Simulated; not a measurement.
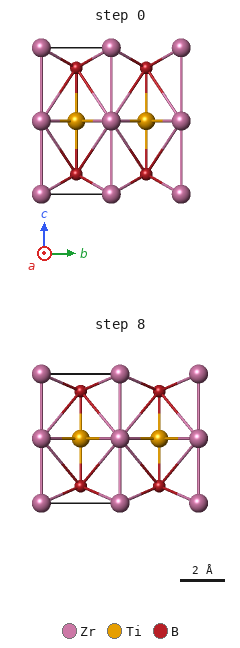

The structure of solid Zr2TiB2 (a generated structure, set up in P4/mmm) (coarse preliminary run) before (top) and after (bottom) a relaxation, at one scale.

Style: ball-and-stick. Shown: the cell of the calculation, repeated 1 × 2 × 1 with one cell outlined, along the a axis.

These are results of DFT PBE, scalar-relativistic, plane waves, PAW, not measurements.

The input:
```yaml
crystal:
  lattice:
    - [3.24388833, 0.0, 0.0]
    - [0.0, 3.24388833, 0.0]
    - [0.0, 0.0, 6.79305136]
  atoms:
    - { symbol: Zr, position: [0.0, 0.0, 0.0] }
    - { symbol: Zr, position: [0.0, 0.0, 0.5] }
    - { symbol: Ti, position: [0.5, 0.5, 0.5] }
    - { symbol: B, position: [0.5, 0.5, 0.13696153] }
    - { symbol: B, position: [0.5, 0.5, 0.86303847] }
basis:
  ecutwfc: 420
kpoints:
  mp_grid: { grid: [6, 6, 4] }
hamiltonian:
  xc: pbe
scf:
  occupations: { method: gaussian, width: 0.1 }
  lower_state_search: "off"
output:
  forces: true
  stress: true
  eigenvalues: true
relax:
  adjacent_minimum: "off"
  f_tol: 0.04
  max_steps: 70
  cell: { stress_tol: 0.4 }
```

Command:
```bash
dft run input.yaml --threads 1 --pin off --max-ram 2560MiB --backend cpu --events-out ev --progress --plain --runs-dir out
```

Q: What changed between the two?

A: The largest moves relative to the cell, 0.027 Å, are those of B4 and B5. B4 goes along −c. Zr and Ti stay in place. The volume changes by +11.6 %, with a = b 3.244 → 3.647 Å (+12.4 %), c 6.793 → 5.997 Å (−11.7 %). Among the contacts that change: Zr1–Zr1 3.244 → 3.647 Å, Zr1–Zr2 3.397 → 2.999 Å, Zr2–Ti3 2.294 → 2.579 Å, B4–B5 1.861 → 1.589 Å. Bond angles that change, for instance: Zr1–B4–Zr1 135.8° → 145.8°, Zr1–B4–Ti3 112.1° → 107.1°, Zr1–B4–B5 67.9° → 72.9°. The space group stays P4/mmm (No. 123). The energy falls by 619 meV per atom in 6 accepted moves (8 points after the start). The largest force component goes from 1.8 to 0.0007 eV/Å. The pressure goes from 20.50 to 0.02 GPa. At 2 points the geometry stayed and the basis and grid were re-selected for the new cell (energy shift of 4.6 meV per atom at most each time). Cost: 30 s on 1 thread of Arm Neoverse V2 (shared host), peak memory 0.39 GiB.
